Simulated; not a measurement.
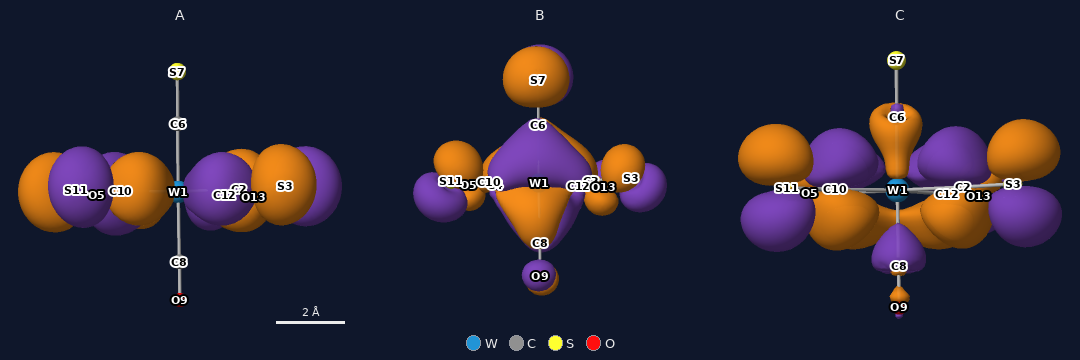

*C₆O₃S₃W (fac-W(CS)3(CO)3) (triplet). Three frontier orbitals at ±0.06 Å⁻³ᐟ² (orange and purple are the two phases), in no order.*

Geometry: PBE-D4/def2-SVP; core potentials replace the inner electrons of W.

These are results of UKS PBE0-D4/def2-TZVP, not measurements.

```xyz
13

W    -0.0251    0.0764    0.0777
C    -0.0157   -0.4449    2.0491
S     0.0175   -0.8408    3.5749
C     0.0104   -0.0063   -2.0700
O     0.0525    0.0790   -3.2221
C     2.0027    0.1515    0.1458
S     3.5571    0.2584    0.2533
C    -2.1262    0.1582    0.1759
O    -3.2759    0.2387    0.2644
C    -0.0540    2.0462   -0.4495
S    -0.0625    3.5761   -0.8325
C    -0.0410   -2.0695   -0.0206
O    -0.0397   -3.2230    0.0536
```

Order the three orbitals by energy and name them. All are α orbitals.

B is the HOMO−1 (α) (−7.05 eV). It lies mainly on W1 (about 40 %), S7 (about 15 %) and S11 (about 10 %). A is the HOMO (α) (−4.74 eV). Its weight (Hirshfeld) is mainly on S11 (about 20 %), S3 (about 20 %), C10 (about 20 %), C2 (about 20 %) and W1 (about 5 %). C is the LUMO (α) (−2.74 eV). By Hirshfeld shares it lies mainly on C2 (about 15 %), C10 (about 15 %), S3 (about 15 %), S11 (about 15 %), W1 (about 10 %) and C12 (about 5 %).

What is the gap between the highest occupied and lowest empty α orbitals?

2.00 eV between the orbital energies.

Timing: the PBE0-D4/def2-TZVP single point behind this (13 atoms in its input) took 44 s of wall time on 4 threads of Arm Neoverse V2. The command was `dft run in.yaml --threads 4 --pin off --events-out ev --progress --plain --max-ram 6963MiB`. The host was shared, so the time is rough. The program was a development build.
